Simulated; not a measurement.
The Ag²⁺ ion in the configuration [Ar] 3d10 4s1 4p6 4d9 5s1 (high spin). Theory: scalar-relativistic Kohn-Sham, PBE, spin-polarised, spherical densities, point nucleus (computed with the in-house radial solver).

Wanted: the radial spin density.

The curve integrates to 3 unpaired electrons, held by 4s (+1), 4d (+1) and 5s (+1). Its largest value, 2.52 electrons/bohr, lies near r = 0.84 bohr. Regions of the opposite sign are negligible.

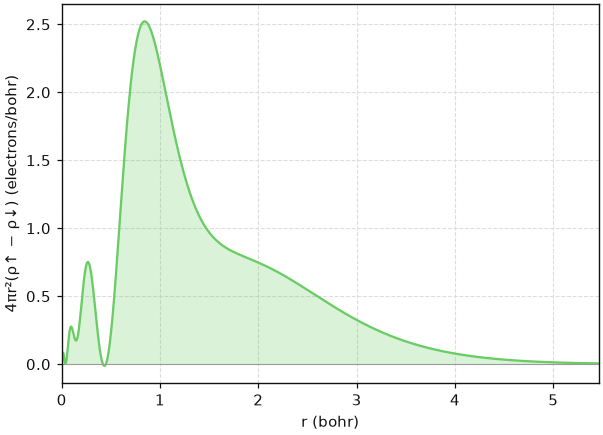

The run behind this took 0.44 s on one thread (processor not recorded).
